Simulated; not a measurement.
All numbers are computed, not measured: scalar-relativistic Kohn-Sham, SCAN, spin-unpolarised, spherical densities, finite nucleus (the in-house radial solver). The occupation of the 6p shell is varied from Ds⁺ ([Xe] 4f14 5d10 5f14 6s2 6p5 6d9 7s1) to Ds ([Rn] 5f14 6d9 7s1), with spherical fractional occupations. Wanted, and plotted below: the total energy less the straight line between the end points, and the eigenvalue of 6p (the dashed line is minus the energy to take the whole electron out).

The curve is convex (below the straight line), with the largest deviation among the points computed, −1.51 eV, at 0.5. The end points differ by 58.4 eV, the energy to take the electron out. The eigenvalue, which is the slope of the energy (Janak's theorem), moves from −64.7 eV at 0 to −52.6 eV at 1; for a straight line it would stay constant, and a parabola would sag by an eighth of this change, scaled to a whole electron, 1.51 eV. Convexity is the mark of the delocalisation error, which puts fractional charges too low; for p, d and f shells the spherical spreading of the fraction adds to it. The shell lies under occupied ones, so the straight line is a guide here rather than an exact condition.

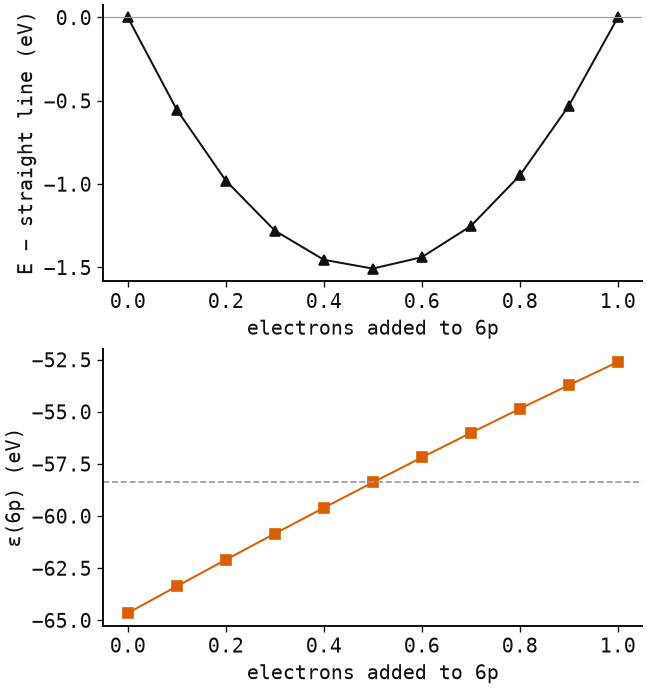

Run times: 11 timed runs behind this took 0.26 to 0.35 s of wall time each (median 0.33 s), on one thread (processor not recorded).
